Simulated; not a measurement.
# HOSSi (SMILES O=[Si]S) (doublet): what the fields show

The calculation's input:

```
crystal:
  periodic: [false, false, false]
  atoms:
    - {symbol: O, position_ang: [-0.664264, 1.955935, 0.059324]}
    - {symbol: S, position_ang: [1.014427, -0.745192, 0.673840]}
    - {symbol: Si, position_ang: [0.050129, 0.732133, -0.561584]}
    - {symbol: H, position_ang: [1.414428, -1.489936, -0.383389]}
basis:
  gaussian: {orbitals: def2-TZVPD}
output: {forces: true, orbitals: {seedname: orbitals}}
magnetization: {spin_polarized: true, initial_magnetization: 1}
hamiltonian: {xc: {name: PBE0}}
```

Launched as:

```sh
dft run input.yaml --threads 1 --pin off --max-ram 2610MiB --events-out events.jsonl --progress --plain --runs-dir runs
```

Geometry: r2SCAN-D4/def2-SVP.

Method: isolated molecule in a Gaussian basis; Kohn-Sham density functional theory, functional PBE0.

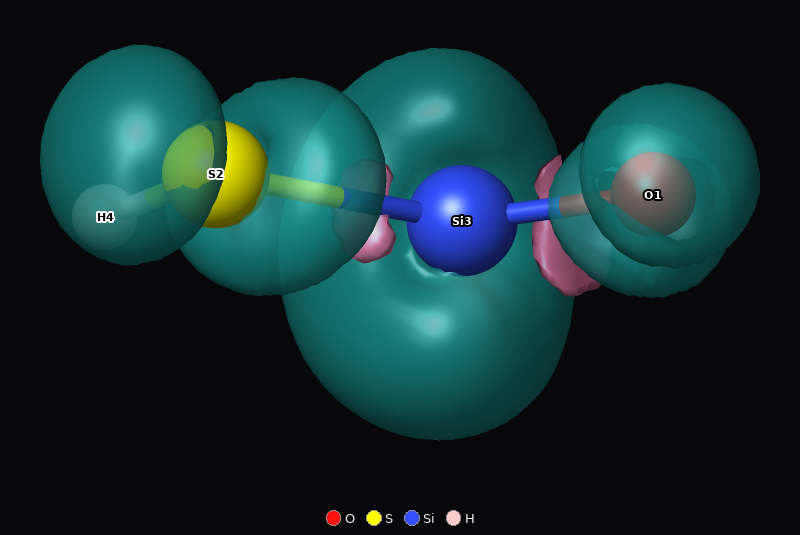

Figure 1. Isosurfaces of the spin density at +0.02 (teal) and −0.02 e/Å³ (pink), seen from one side.

Which atoms carry the spin?

Answer. The unpaired spin (1 electron) lies mostly on Si3 (about 0.6), O1 (about 0.2) and S2 (about 0.2), in electrons by Hirshfeld's partition.

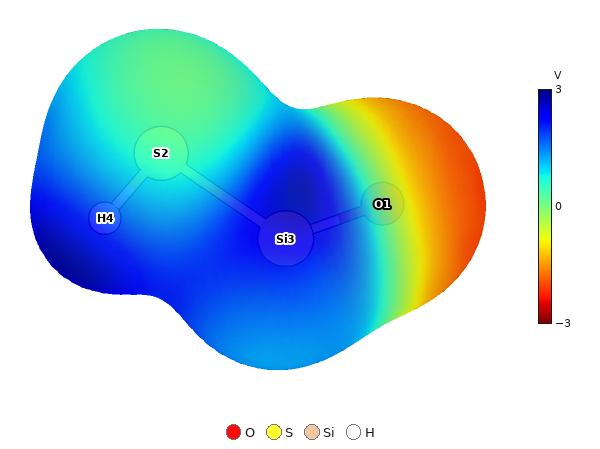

Figure 2. The molecular electrostatic potential painted on the density surface at 0.004 e/bohr³, seen at a tilt; red is negative and blue positive.

Where is the surface potential most negative and most positive?

Answer. The most negative region (about −2.1 V) lies over O1, the most positive (about +2.8 V) over H4. O1 is a likely acceptor of a hydrogen bond.

What dipole moment does the calculation give?

Answer. Its dipole moment is 4.07 D.

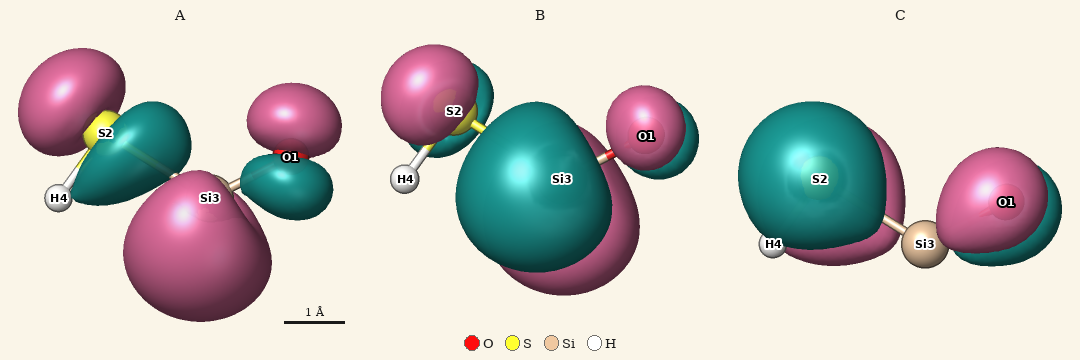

Figure 3. Three frontier orbitals at ±0.1 Å⁻³ᐟ² (teal and pink are the two phases), in no order.

Which picture is the HOMO−1, the HOMO and the LUMO? All are α orbitals.

Answer. C is the HOMO−1 (α) (−8.63 eV). Its weight (Hirshfeld) is mainly on S2 (about 60 %) and O1 (about 30 %); it changes sign across the molecular plane (π type); π-bonding across O1–Si3. A is the HOMO (α) (−7.44 eV). It lies mainly on Si3 (about 50 %), S2 (about 25 %) and O1 (about 20 %); it is symmetric in the molecular plane (an in-plane orbital: σ, lone-pair or in-plane π type). B is the LUMO (α) (−2.13 eV). Its weight (Hirshfeld) is mainly on Si3 (about 70 %), S2 (about 15 %) and O1 (about 15 %); it changes sign across the molecular plane (π type).

What is the gap between the highest occupied and lowest empty α orbitals?

Answer. 5.31 eV between the orbital energies.

Timing: the run behind this (4 atoms in its input) took 6 s of wall time on one thread of Arm Neoverse V2. The host was shared with other jobs. The program was a development build.
